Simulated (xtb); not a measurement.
**Geometry relaxation, with input and output: SiPH3F2 (part 1 of 3)**

SiPH3F2, SMILES FP(F)[SiH3], computed with GFN1-xTB (xtb 6.7.1).

The geometry comes from this level: GFN2-xTB.

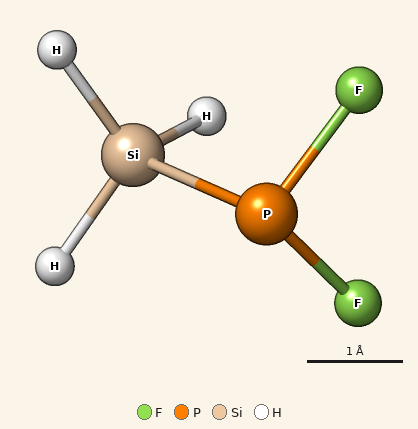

The structure as given in the input (ball-and-stick view, seen at a tilt).

### Input file (geom.xyz)
```
7

F      1.60648000    -0.70798000     1.26060000
P     -0.02452000    -0.75793000     1.27825000
F     -0.10575000    -2.11956000     0.38256000
Si    -0.31833000     0.68409000    -0.48535000
H      0.55024000     0.30211000    -1.59903000
H      0.01941000     2.01271000     0.02182000
H     -1.72753000     0.58656000    -0.85884000
```

Machine: 1 thread of Intel Xeon @ 2.90GHz (Ice Lake), 16 GiB of memory available, shared host.

Launch command:
```bash
xtb geom.xyz --gfn 1 --ohess vtight > run.log
```

### What the program printed
```
* xtb version 6.7.1
   ID    Z sym.   atoms
    1    9 F      1, 3
    2   15 P      2
    3   14 Si     4
    4    1 H      5-7

           -------------------------------------------------
          |                Calculation Setup                |
           -------------------------------------------------

          program call               : xtb geom.xyz --gfn 1 --ohess vtight
          coordinate file            : geom.xyz
          omp threads                :                     1

           -------------------------------------------------
          |                 G F N 1 - x T B                 |
           -------------------------------------------------

      * Hamiltonian:
        H0-scaling (s, p, d)           1.850000    2.250000    2.000000
        zeta-weighting                 0.000000
      * Dispersion:
        s8                             2.400000
        a1                             0.630000
        a2                             5.000000
        s9                             0.000000
      * Repulsion:
        kExp                           1.500000
        rExp                           1.000000
      * Coulomb:
        alpha                          2.000000
        third order                    atomic
        anisotropic                    false
      * Halogen bond correction:
        rad-scale                      1.300000
        damping                        0.440000

          ...................................................
          :                      SETUP                      :
          :.................................................:
          :  # basis functions                  34          :
          :  # atomic orbitals                  32          :
          :  # shells                           16          :
          :  # electrons                        26          :
          :  # halogen bonds                     0          :
          :  max. iterations                   250          :
          :  Hamiltonian                  GFN1-xTB          :
          :  restarted?                      false          :
          :  GBSA solvation                  false          :
          :  PC potential                    false          :
          :  electronic temp.          300.0000000     K    :
          :  accuracy                    1.0000000          :
          :  -> integral cutoff          0.2500000E+02      :
          :  -> integral neglect         0.1000000E-07      :
          :  -> SCF convergence          0.1000000E-05 Eh   :
          :  -> wf. convergence          0.2000000E-04 e    :
          :  Broyden damping             0.4000000          :
          :  net charge                          0          :
          :  unpaired electrons                  0          :
          ...................................................

 iter      E             dE          RMSdq      gap      omega  full diag
   1    -16.4922636 -0.164923E+02  0.529E+00    3.49       0.0  T
   2    -16.4990162 -0.675266E-02  0.279E+00    3.33       1.0  T
   3    -16.3919594  0.107057E+00  0.262E+00    3.29       1.0  T
   4    -16.5094867 -0.117527E+00  0.573E-01    3.30       1.0  T
   5    -16.5124020 -0.291527E-02  0.695E-02    3.31       1.0  T
   6    -16.5124667 -0.646741E-04  0.283E-02    3.31       1.3  T
   7    -16.5124719 -0.525872E-05  0.107E-02    3.31       3.5  T
   8    -16.5124735 -0.159532E-05  0.985E-04    3.31      38.4  T
   9    -16.5124735 -0.277780E-08  0.332E-04    3.31     113.8  T
  10    -16.5124735 -0.111024E-08  0.544E-05    3.31     694.8  T
  11    -16.5124735 -0.348486E-10  0.155E-05    3.31    2433.4  T

   *** convergence criteria satisfied after 11 iterations ***

         #    Occupation            Energy/Eh            Energy/eV
      -------------------------------------------------------------
         1        2.0000           -0.8884901             -24.1770
       ...           ...                  ...                  ...
         7        2.0000           -0.5829250             -15.8622
         8        2.0000           -0.5678545             -15.4521
         9        2.0000           -0.5518097             -15.0155
        10        2.0000           -0.5407713             -14.7151
        11        2.0000           -0.4984638             -13.5639
        12        2.0000           -0.4957745             -13.4907
        13        2.0000           -0.4123207             -11.2198 (HOMO)
        14                         -0.2906902              -7.9101 (LUMO)
        15                         -0.2700428              -7.3482
        16                         -0.2198398              -5.9821
        17                         -0.2050711              -5.5803
        18                         -0.1935140              -5.2658
       ...                                ...                  ...
        32                          1.3582531              36.9599
      -------------------------------------------------------------
                  HL-Gap            0.1216305 Eh            3.3097 eV
             Fermi-level           -0.3515055 Eh           -9.5650 eV

 SCC (total)                   0 d,  0 h,  0 min,  0.008 sec
 SCC setup                      ...        0 min,  0.000 sec (  1.369%)
 Dispersion                     ...        0 min,  0.000 sec (  0.289%)
 classical contributions        ...        0 min,  0.000 sec (  0.202%)
 integral evaluation            ...        0 min,  0.002 sec ( 21.864%)
 iterations                     ...        0 min,  0.003 sec ( 38.206%)
 molecular gradient             ...        0 min,  0.003 sec ( 36.461%)
 printout                       ...        0 min,  0.000 sec (  1.452%)

         :::::::::::::::::::::::::::::::::::::::::::::::::::::
         ::                     SUMMARY                     ::
         :::::::::::::::::::::::::::::::::::::::::::::::::::::
         :: total energy             -16.471481099712 Eh    ::
         :: gradient norm              0.018320877781 Eh/a0 ::
         :: HOMO-LUMO gap              3.309733990347 eV    ::
         ::.................................................::
         :: SCC energy               -16.512473514419 Eh    ::
         :: -> electrostatic           0.024632424864 Eh    ::
         :: repulsion energy           0.042995566333 Eh    ::
         :: dispersion energy         -0.002003151626 Eh    ::
         :: halogen bond corr.         0.000000000000 Eh    ::
         :: add. restraining           0.000000000000 Eh    ::
         :: total charge               0.000000000000 e     ::
         :::::::::::::::::::::::::::::::::::::::::::::::::::::

      -----------------------------------------------------------
     |                   =====================                   |
     |                        A N C O P T                        |
     |                   =====================                   |
     |               Approximate Normal Coordinate               |
     |                Rational Function Optimizer                |
      -----------------------------------------------------------
      -----------------------------------------------------------
     |                   =====================                   |
     |                        A N C O P T                        |
     |                   =====================                   |
     |               Approximate Normal Coordinate               |
     |                Rational Function Optimizer                |
      -----------------------------------------------------------

          ...................................................
          :                      SETUP                      :
          :.................................................:
          :   optimization level         verytight          :
          :   max. optcycles                   200          :
          :   ANC micro-cycles                  20          :
          :   degrees of freedom                15          :
          :.................................................:
          :   RF solver                   davidson          :
          :   write xtbopt.log                true          :
          :   linear?                        false          :
          :   energy convergence         0.1000000E-06 Eh   :
          :   grad. convergence          0.2000000E-03 Eh/α :
          :   maxmium RF displ.          1.0000000          :
          :   Hlow (freq-cutoff)         0.1000000E-01      :
          :   Hmax (freq-cutoff)         5.0000000          :
          :   S6 in model hess.         20.0000000          :
          ...................................................

generating ANC from exact Hessian ...
Using Lindh-Hessian (1995)
 Shifting diagonal of input Hessian by    9.2016259096557255E-003
 Lowest  eigenvalues of input Hessian
    0.000000    0.000000    0.000000    0.000000    0.000000    0.000000
    0.010000    0.011516    0.011716    0.013793    0.014357    0.026850
    0.034642    0.034848    0.108559    0.154340    0.343534    0.602312
 Highest eigenvalues
    0.154340    0.343534    0.602312    0.608081    1.435810    1.482286

........................................................................
.............................. CYCLE    1 ..............................
........................................................................

 iter      E             dE          RMSdq      gap      omega  full diag
   1    -16.5124735 -0.165125E+02  0.309E-06    3.31       0.0  T
   2    -16.5124735  0.127898E-12  0.371E-06    3.31   10175.5  T
   3    -16.5124735 -0.312639E-12  0.491E-07    3.31   77045.8  T
     SCC iter.                  ...        0 min,  0.001 sec
     gradient                   ...        0 min,  0.003 sec
 * total energy  :   -16.4714811 Eh     change       -0.3119283E-11 Eh
   gradient norm :     0.0183209 Eh/α   predicted     0.0000000E+00 (-100.00%)
   displ. norm   :     0.4531494 α      lambda       -0.6554507E-02
   maximum displ.:     0.3332096 α      in ANC's #6, #4, #9, ...

........................................................................
.............................. CYCLE    2 ..............................
........................................................................

 iter      E             dE          RMSdq      gap      omega  full diag
   1    -16.5127660 -0.165128E+02  0.286E-01    3.44       0.0  T
   2    -16.5123002  0.465823E-03  0.259E-01    3.43       1.0  T
   3    -16.5136810 -0.138087E-02  0.117E-01    3.44       1.0  T
   4    -16.5138434 -0.162368E-03  0.386E-02    3.44       1.0  T
   5    -16.5138505 -0.711095E-05  0.205E-02    3.44       1.8  T
   6    -16.5138554 -0.490788E-05  0.479E-04    3.44      79.0  T
   7    -16.5138554 -0.168130E-08  0.878E-05    3.43     430.3  T
   8    -16.5138554 -0.321130E-10  0.250E-05    3.43    1511.6  T
     SCC iter.                  ...        0 min,  0.001 sec
     gradient                   ...        0 min,  0.003 sec
 * total energy  :   -16.4740808 Eh     change       -0.2599675E-02 Eh
   gradient norm :     0.0148464 Eh/α   predicted    -0.3950224E-02 (  51.95%)
   displ. norm   :     0.1513997 α      lambda       -0.1087600E-02
   maximum displ.:     0.0996312 α      in ANC's #6, #3, #4, ...

........................................................................
.............................. CYCLE    3 ..............................
........................................................................

 iter      E             dE          RMSdq      gap      omega  full diag
   1    -16.5151037 -0.165151E+02  0.932E-02    3.43       0.0  T
   2    -16.5149950  0.108676E-03  0.108E-01    3.43       1.0  T
   3    -16.5152260 -0.231009E-03  0.268E-02    3.43       1.4  T
   4    -16.5152279 -0.190763E-05  0.738E-03    3.43       5.1  T
   5    -16.5152283 -0.372979E-06  0.391E-03    3.43       9.7  T
   6    -16.5152284 -0.157734E-06  0.572E-04    3.43      66.0  T
   7    -16.5152284 -0.212014E-08  0.202E-05    3.43    1870.4  T
   8    -16.5152284 -0.742517E-12  0.102E-05    3.43    3707.1  T
     SCC iter.                  ...        0 min,  0.001 sec
     gradient                   ...        0 min,  0.003 sec
 * total energy  :   -16.4744585 Eh     change       -0.3777455E-03 Eh
   gradient norm :     0.0066881 Eh/α   predicted    -0.5562671E-03 (  47.26%)
   displ. norm   :     0.1514214 α      lambda       -0.4532801E-03
   maximum displ.:     0.1081211 α      in ANC's #4, #3, #8, ...

........................................................................
.............................. CYCLE    4 ..............................
........................................................................

 iter      E             dE          RMSdq      gap      omega  full diag
   1    -16.5158363 -0.165158E+02  0.255E-02    3.50       0.0  T
   2    -16.5158318  0.456940E-05  0.220E-02    3.50       1.7  T
   3    -16.5158408 -0.901611E-05  0.107E-02    3.50       3.5  T
   4    -16.5158422 -0.144965E-05  0.185E-03    3.50      20.5  T
   5    -16.5158422 -0.110975E-07  0.347E-04    3.50     109.0  T
   6    -16.5158422 -0.367841E-09  0.142E-04    3.50     265.8  T
   7    -16.5158422 -0.116216E-09  0.152E-05    3.50    2491.3  T
     SCC iter.                  ...        0 min,  0.001 sec
     gradient                   ...        0 min,  0.003 sec
 * total energy  :   -16.4745875 Eh     change       -0.1289694E-03 Eh
   gradient norm :     0.0067517 Eh/α   predicted    -0.2318359E-03 (  79.76%)
   displ. norm   :     0.0452641 α      lambda       -0.1968811E-03
   maximum displ.:     0.0270268 α      in ANC's #9, #4, #3, ...

........................................................................
.............................. CYCLE    5 ..............................
........................................................................
```

The xtb run behind this (7 atoms in its input) needed 0.34 s on one thread of Intel Xeon Platinum 8375C (Ice Lake). The machine was shared with other jobs.
